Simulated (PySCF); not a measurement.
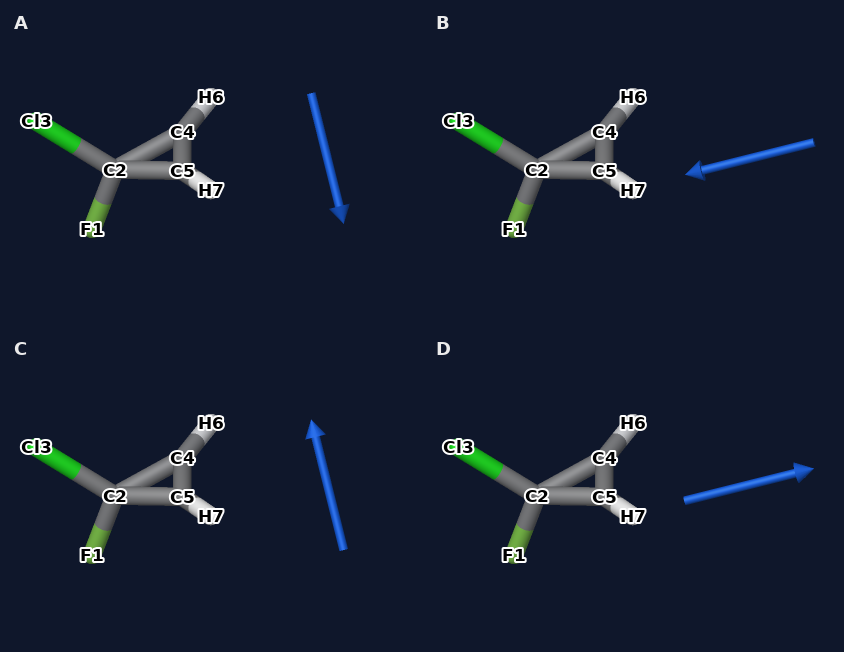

The same molecule four times, each with an arrow. The computed structure is the end point of a PBE0-D3(BJ)/def2-SVP optimisation. No frequency run is at hand to confirm it as a minimum. Method: B3LYP/pcJ-1, gas phase (PySCF 2.14.0).

Which arrow points along the dipole moment, from the negative to the positive end?

D. The dipole moment is 3.01 D; it points from the side of Cl3 to the side of H6, H7 (the outermost atoms at the two ends).

The B3LYP/pcJ-1 indirect spin-spin coupling run behind this (7 atoms in its input) took 15 s of wall time on one thread (processor not recorded).
